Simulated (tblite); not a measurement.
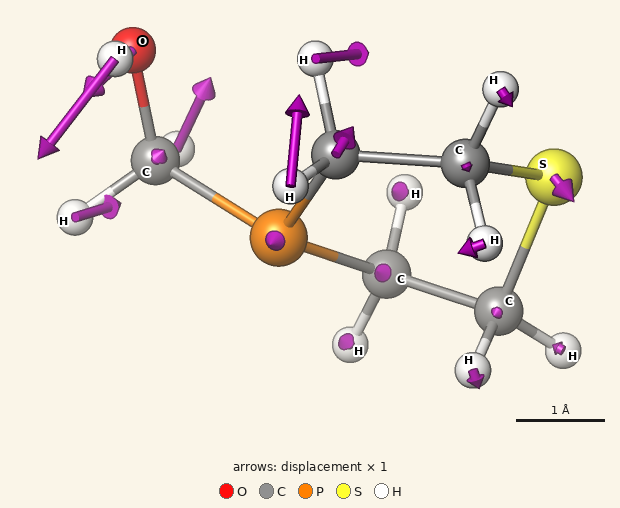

A relaxation of C$_{5}$H$_{11}$OPS. The starting structure is drawn; purple arrows show the displacements, at their true length. The two geometries are superimposed by the best rigid fit.

The picture is a ball-and-stick view, seen from a free direction.

Method: GFN2-xTB geometry optimisation, gas phase (tblite). 

Question: Atoms of which element are displaced furthest, and by how much?

Answer: Hydrogen: up to 1.45 Å, against 0.93 Å for oxygen.

Question: What happened in the run?

Answer: The energy falls by 1.342 eV in 135 geometry steps. The largest move after the best rigid fit is that of an H atom, 1.45 Å. By element the largest moves are H 1.45 Å, O 0.93 Å, C 0.48 Å, S 0.41 Å, P 0.30 Å. Near-neighbour distances that change, for instance: P–S 3.209 → 3.496 Å, C–P 1.817 → 1.863 Å, H–O 0.998 → 0.964 Å, C–H 1.125 → 1.092 Å. Bond angles that change, for instance: C–P–C 115.8° → 97.0°, C–P–C 112.0° → 98.0°, C–P–C 106.5° → 97.8°. Among other motions, torsion angles change about C–C by about 35°, C–P by about 30°, C–S by about 20°. Cost: 1.9 s on 1 thread of Intel(R) Xeon(R) Platinum 8259CL CPU @ 2.50GHz (shared host).
